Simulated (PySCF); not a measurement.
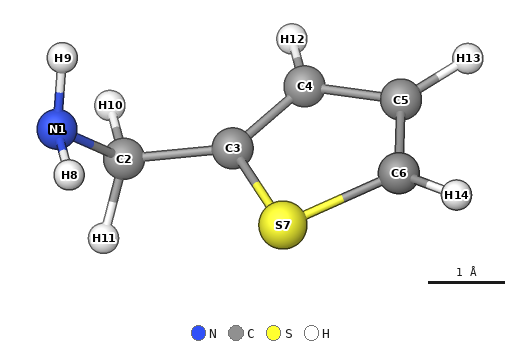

Figure 1. The structure as given in the input (ball-and-stick view, seen at a tilt; atoms are numbered from 1 in the order of the input).

**NMR shielding calculation of C5H7NS**

The run: NMR shielding calculation of C5H7NS (2-thiophenemethylamine), SMILES NCc1cccs1. Method and program: GIAO KT2/pcSseg-1 NMR shielding, non-relativistic, gas phase (PySCF 2.14.0).

The geometry comes from this level: GFN2-xTB, MD frame at 6600 fs, 150 K. Figures and captions count atoms from 1; the log counts them from 0 in places.

Log:
```
coarse grid: 12456 points
cycle   1  E = -655.0064059743  dE =  1.040e+00  |g| = 5.641e-01  |ddm| = 3.733e+00
cycle   2  E = -654.8530094488  dE =  1.534e-01  |g| = 9.388e-01  |ddm| = 1.613e+00
cycle   3  E = -655.0795007072  dE = -2.265e-01  |g| = 1.764e-01  |ddm| = 1.240e+00
cycle   4  E = -655.0880145772  dE = -8.514e-03  |g| = 6.511e-02  |ddm| = 3.062e-01
cycle   5  E = -655.0891331989  dE = -1.119e-03  |g| = 1.828e-02  |ddm| = 8.189e-02
cycle   6  E = -655.0892097774  dE = -7.658e-05  |g| = 5.196e-03  |ddm| = 2.400e-02
cycle   7  E = -655.0892157221  dE = -5.945e-06  |g| = 1.823e-03  |ddm| = 7.453e-03
final grid: 116384 points
cycle   8  E = -655.1078827041  dE = -1.937e-04  |g| = 2.035e-02  |ddm| = 7.013e-02
cycle   9  E = -655.1075892746  dE =  2.934e-04  |g| = 3.702e-02  |ddm| = 5.944e-02
cycle  10  E = -655.1079629922  dE = -3.737e-04  |g| = 6.732e-03  |ddm| = 4.963e-02
cycle  11  E = -655.1079759407  dE = -1.295e-05  |g| = 2.230e-03  |ddm| = 9.758e-03
cycle  12  E = -655.1079771846  dE = -1.244e-06  |g| = 4.846e-04  |ddm| = 2.647e-03
cycle  13  E = -655.1079772391  dE = -5.452e-08  |g| = 1.909e-04  |ddm| = 6.928e-04
cycle  14  E = -655.1079772480  dE = -8.962e-09  |g| = 6.675e-05  |ddm| = 2.574e-04
cycle  15  E = -655.1079772492  dE = -1.181e-09  |g| = 1.779e-05  |ddm| = 8.687e-05
cycle  16  E = -655.1079772493  dE = -8.049e-11  |g| = 5.812e-06  |ddm| = 2.577e-05
```

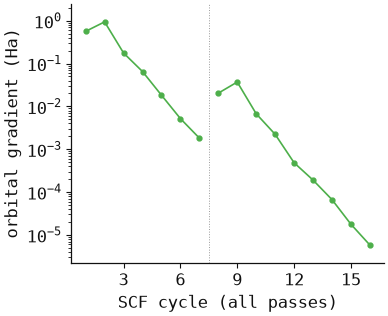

Figure 2. Convergence of the self-consistent field: orbital gradient against the SCF cycle. The dotted line marks the change from a coarse to the final integration grid. The first 7 cycles use a coarse grid, the final grid takes over at cycle 8, and the field converges after 16 cycles in all.

```
converged SCF energy = -655.1079772493

GIAO shielding tensors (ppm)
atom      isotropic    diamagn.    paramagn.     s11        s22        s33       span
  0 N      198.902     316.868    -117.966    164.360    197.360    234.984     70.624
  1 C      134.267     242.946    -108.679    111.226    142.816    148.759     37.533
  2 C       36.059     265.268    -229.210    -21.439     13.614    116.001    137.440
  3 C       68.660     248.996    -180.336      3.143     60.466    142.369    139.226
  4 C       63.847     253.246    -189.398     -7.712     53.542    145.713    153.425
  5 C       67.796     262.083    -194.287    -12.221     70.582    145.028    157.249
  6 S      331.081    1060.753    -729.672    191.713    337.706    463.824    272.110
  7 H       31.535      33.230      -1.695     25.027     31.061     38.517     13.489
  8 H       30.605      33.917      -3.312     25.884     28.547     37.384     11.500
  9 H       27.545      29.766      -2.221     22.249     28.195     32.190      9.942
 10 H       26.740      27.284      -0.544     22.291     26.190     31.738      9.447
 11 H       25.006      32.733      -7.728     22.294     25.062     27.662      5.368
 12 H       24.464      30.011      -5.548     21.570     24.302     27.519      5.949
 13 H       25.079      31.074      -5.995     21.786     25.089     28.360      6.574
```

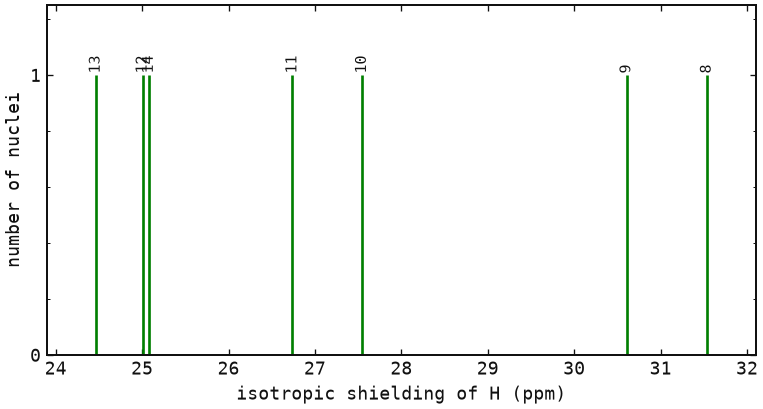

Figure 3. Isotropic shieldings of the hydrogen nuclei in this fixed geometry, labelled by atom number; shielding grows to the right, so chemical shift grows to the left. The least shielded is H13 (24.5 ppm), the most shielded H8 (31.5 ppm).

This output came from the following input.

Input file:
```
{"job": {"kind": "nmr", "xc": "KT2", "basis": "pcSseg-1", "pop": false}, "charge": 0, "multiplicity": 1}
N     -0.476938    -0.775780     1.939073
C     -0.693812    -1.514673     0.695601
C      0.151980    -0.975474    -0.417389
C     -0.234980    -0.382002    -1.580233
C      0.846376    -0.037456    -2.430315
C      2.034850    -0.402363    -1.874397
S      1.861445    -1.131508    -0.353203
H      0.477039    -0.879067     2.211149
H     -0.702597     0.200283     1.922631
H     -1.732708    -1.342749     0.424568
H     -0.449591    -2.576636     0.934550
H     -1.257224    -0.295626    -1.881142
H      0.713763     0.403180    -3.418138
H      3.021987    -0.187577    -2.212338
```

The first line tells a small driver script what to run in PySCF; the rest is the geometry in Å.

Launched with:
```bash
OMP_NUM_THREADS=1 python <driver script> task.json out
```

Results in brief:

| quantity | value |
| --- | --- |
| outcome | converged |
| total energy | −655.107977 hartree |
| HOMO | −5.20 eV |
| LUMO | −1.24 eV |
| dipole moment | 0.99 D |
| isotropic shielding, N | 198.9 ppm |
| isotropic shielding, C | 36.1 to 134.3 ppm |
| isotropic shielding, S | 331.1 ppm |
| isotropic shielding, H | 24.5 to 31.5 ppm |
| hardware | 1 CPU thread, shared host |
| wall time | 27 s |
| peak memory | 0.59 GiB |

Hardware: one thread of Arm Neoverse V1. The machine was shared with other jobs.
